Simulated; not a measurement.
**Si3N: single-point calculation**

Si3N (R-3c, 8 atoms in the cell), computed with DFT, PBE, plane waves, PAW, no spin polarisation.

The structure was made by swapping elements on the sites of another compound; it need not be a known phase. Figures and captions count atoms from 1; the log counts them from 0 in places.

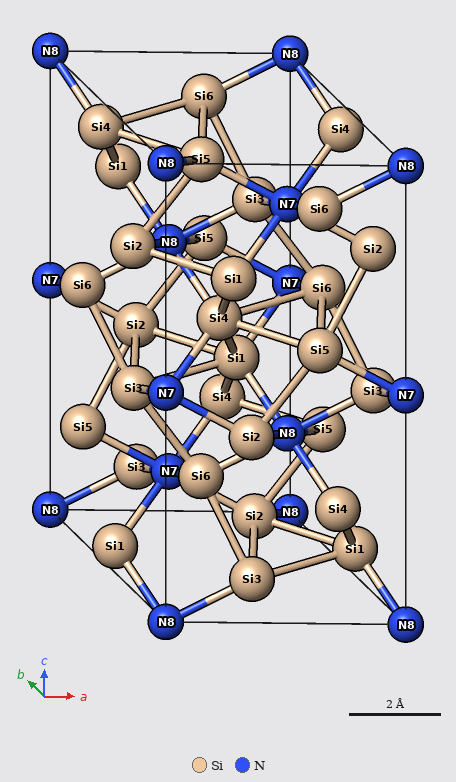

The structure (ball-and-stick view of the cell 3 times as large as that of the calculation, set on its symmetry axes, seen at an oblique angle; atoms are numbered from 1 in the order of the input).

### Key numbers

| quantity | value |
| --- | --- |
| outcome | converged |
| space group (tolerance 0.01 Å) | R-3c (167) |
| electrons treated | 34 |
| free energy | −4577.6713 eV |
| Fermi energy | 11.379 eV |
| gap on the k-point mesh | none (metallic) |
| pressure | −0.04 GPa |
| largest force (length of the vector) | 0.007 eV/Å |
| hardware | 1 thread of Intel Xeon @ 2.90GHz (Ice Lake), 192 GiB of memory available, shared host |
| wall time | 23 s |
| peak memory | 0.65 GiB |

Settings chosen away from the usual ones: scf.algorithm set to density_mixing.

### Input
```yaml
crystal:
  lattice:
    - [2.647911608, 1.5287724797, 3.9904479232]
    - [-2.647911608, 1.5287724797, 3.9904479232]
    - [0.0, -3.0575449594, 3.9904479232]
  atoms:
    - { symbol: Si, position: [0.0328957047, 0.4671042953, 0.75] }
    - { symbol: Si, position: [0.75, 0.0328957047, 0.4671042953] }
    - { symbol: Si, position: [0.4671042953, 0.75, 0.0328957047] }
    - { symbol: Si, position: [0.9671042953, 0.5328957047, 0.25] }
    - { symbol: Si, position: [0.25, 0.9671042953, 0.5328957047] }
    - { symbol: Si, position: [0.5328957047, 0.25, 0.9671042953] }
    - { symbol: "N", position: [0.5, 0.5, 0.5] }
    - { symbol: "N", position: [0.0, 0.0, 0.0] }
basis:
  ecutwfc: 420
kpoints:
  mp_grid: { grid: [12, 12, 12] }
hamiltonian:
  xc: pbe
scf:
  occupations: { method: gaussian, width: 0.1 }
  algorithm: density_mixing
output:
  forces: true
  eigenvalues: true
  stress: true
```

Run as:
```bash
dft run input.yaml --threads 1 --pin off --max-ram 2560MiB --backend cpu --events-out ev --progress --plain --runs-dir out
```

### The program's output
```
Engine: dft, x86_64-unknown-linux-gnu
Pseudopotentials: kind: paw
Pseudopotential: Si, paw, valence charge 4, recommended cutoff 420 eV (normal), Si.paw
Pseudopotential: N, paw, valence charge 5, recommended cutoff 420 eV (normal), N.paw
Functional definition: PBE
  parameter kappa = 0.804
  parameter beta = 0.06672455060314922
  exchange = pbe_x(kappa = kappa, mu = beta*pi^2/3)
  correlation = pbe_c(beta = beta)
Crystal: 8 atoms, lattice volume = 96.921 Å³
Basis set: ecut = 420 eV, 1897 PW (Γ), exchange–correlation on 72×72×72 points (8 copies of the dense FFT grid, shifted against one another)
Bands: 25, of which v1, the nominal top of the filled ones, is band 17 counted from 1 (16 counted from 0)
Symmetry: 12 space group operations
Space group: R-3c (ITA 167), of the structure as read, at distance tolerance 4.6e-5 Å
k-points: 189 of 1728
Non-local potential: Si, projectors of the file, l = 0: 2, l = 1: 2, l = 2: 2
Non-local potential: N, projectors of the file, l = 0: 2, l = 1: 2, l = 2: 1
PAW form: soft (Blöchl's): semilocal exchange-correlation on the pseudo side does not see the compensation charge
PAW one-centre angular grid: Si, 110 points (default); XC on 64 Gauss nodes
PAW one-centre angular grid: N, 110 points (default); XC on 64 Gauss nodes
Initial density: superposition of atomic densities (neutral atoms: chi_scale 0, normalization atom), corrected by the library's trained network
Initial wavefunctions: pseudopotential atomic-orbital guess
Functional: x = pbe(κ = 0.804, μ = 0.2195149727645171), c = pbe(β = 0.06672455060314922)
SCF iter   1: F=—  HF=-4577.673255 eV  |F-HF|=—  |Δ(HF+E_count)|=         —  Δρ=4.97e-3  dr2=2.27e-2  ethr=1.77e-3  ⟨swp⟩=6.4  Hψ=26028  notcnv=0  defer=3
preconditioner: auto → Kerker (q_TF=auto, 2.291 Å⁻¹)  [metal: Δε(μ)=0.003 eV  Ē_g=9.523 eV  σ=0.100 eV  W_gap=0.02  n_scr=14 (ndim 8)  ℏωp=22.0 eV  f_vac=0.000  D(μ)=3.35/eV (n_scr^D=20)]
SCF iter   2: F=—  HF=-4577.672011 eV  |F-HF|=—  |Δ(HF+E_count)|=   1.24e-3  Δρ=2.97e-3  dr2=7.85e-3  ethr=6.68e-5  ⟨swp⟩=1.0  Hψ=6237  notcnv=0  defer=6
SCF iter   3: F=—  HF=-4577.671264 eV  |F-HF|=—  |Δ(HF+E_count)|=   7.47e-4  Δρ=2.54e-4  dr2=5.07e-5  ethr=2.31e-5  ⟨swp⟩=2.7  Hψ=7282  notcnv=0  defer=6
SCF iter   4: F=—  HF=-4577.671254 eV  |F-HF|=—  |Δ(HF+E_count)|=   1.05e-5  Δρ=8.87e-5  dr2=5.16e-6  ethr=1.49e-7  ⟨swp⟩=2.5  Hψ=7654  notcnv=0  defer=6
iter 5 did not close the SCF: its close was put off for the readings that it lacked (scf_convergence_deferred on its scf_iter line)
SCF iter   5: F=-4577.671255 eV  HF=-4577.671255 eV  |F-HF|=1.72e-9  |Δ(HF+E_count)|=   1.26e-6  Δρ=1.06e-5  dr2=8.13e-8  ethr=1.52e-8  ⟨swp⟩=2.0  Hψ=7133  notcnv=0  defer=6
SCF iter   6: F=-4577.671255 eV  HF=-4577.671255 eV  |F-HF|=2.34e-10  |Δ(HF+E_count)|=   4.53e-9  Δρ=2.09e-6  dr2=4.47e-9  ethr=2.39e-10  ⟨swp⟩=6.4  Hψ=20593  notcnv=0
SCF 1 converged in 6 iterations: F = -4577.671255 eV  dr2 = 4.47e-9
  greatest PAW one-centre occupation: 0.827 electrons in one spin orbital (limit 2), on the N atom at site 7 (counted from 0), in its partial waves of l = 0
SCF converged after 6 iterations
Free energy (F): -4577.671255 eV
Harris-Foulkes:  -4577.671255 eV  (|F-HF|=2.34e-10)
Internal energy: -4577.654584 eV  (E = F + TS)
E sigma→0 (E₀):  -4577.662920 eV
Entropy (-TS):   -0.016671 eV (-2.084 meV/atom)
Fermi energy:    11.379088 eV
--- Per-component energies (eV) ---
  E_band       = 147.139152
  E_kinetic    = 507.469777
  E_local      = -420.177938  (includes V_loc(G=0)·N_el)
  E_nonlocal   = 242.511503
  E_hartree    = 153.126526
  E_xc         = -456.769525
  E_vxc        = -440.792565  (∫ρ·V_xc dr)
  E_paw        = -3326.110779  (= ΣΔE_a)
  E_vpaw       = -48.124951  (= ΣTr[D̂ρ^β])
  E_aug_tail   = 0.000217  (compensation charges beyond the density's cutoff)
  E_ewald      = -1277.704364
  E_smearing   = -0.016671  (= −TS)
  E_closure    = -0.000000  (closes the sum)
  Σ components = -4577.671255   (vs F -4577.671255, Δ=0.00e0)
--- Forces (eV/Å), atoms counted from 1 ---
  atom   1  Si     0.00665297    -0.00000000    -0.00000000
  atom   2  Si    -0.00332648     0.00576164     0.00000000
  atom   3  Si    -0.00332648    -0.00576164    -0.00000000
  atom   4  Si    -0.00665297     0.00000000    -0.00000000
  atom   5  Si     0.00332648    -0.00576164     0.00000000
  atom   6  Si     0.00332648     0.00576164     0.00000000
  atom   7  N     -0.00000000     0.00000000    -0.00000000
  atom   8  N      0.00000000     0.00000000    -0.00000000
  max |Σ_I F_I| component: 4.60e-17 eV/Å
--- Stress (GPa, compression-positive) ---
       -0.040749       0.000000       0.000000
        0.000000      -0.040749      -0.000000
        0.000000      -0.000000      -0.030094
  P = ⅓ Tr σ = -0.0372 GPa (-0.372 kbar)
--- Band table (eV; the first three rows and the last of 189) ---
  k-point 0: bands = ["-6.4383", "-4.4957", "0.9157", "2.2845", "2.2845", "3.7878", "3.7878", "4.1367", "4.2572", "4.2572", "4.3168", "5.6007", "5.8865", "7.1899", "7.1899", "11.6175", "11.6175", "12.7882", "13.9524", "14.0919", "14.0919", "15.0642", "15.0642", "15.4035", "17.4886"]
  k-point 1: bands = ["-6.4040", "-4.5222", "0.8277", "2.0589", "2.2479", "3.4909", "3.9125", "4.0992", "4.1396", "4.4008", "4.9383", "5.6866", "5.8005", "7.3652", "7.4640", "11.0128", "11.5635", "13.1681", "13.8062", "13.9961", "14.0356", "14.6358", "15.2387", "15.4741", "17.1030"]
  k-point 2: bands = ["-6.3031", "-4.6023", "0.6167", "1.5242", "2.1746", "3.3762", "3.8130", "4.1020", "4.2325", "4.6894", "5.4495", "5.7776", "6.4452", "7.7665", "8.0045", "10.0209", "11.3820", "13.1269", "13.3871", "13.8750", "14.0878", "14.2175", "15.3521", "15.5985", "16.6250"]
  k-point 188: bands = ["-5.3547", "-5.3547", "0.5078", "0.5078", "2.1557", "2.1557", "2.1557", "2.1557", "6.7949", "6.7949", "7.4429", "7.4429", "7.4429", "7.4429", "9.8793", "9.8793", "12.8550", "12.8550", "12.8550", "12.8550", "15.2924", "15.2924", "15.2924", "15.2924", "15.3060"]
```
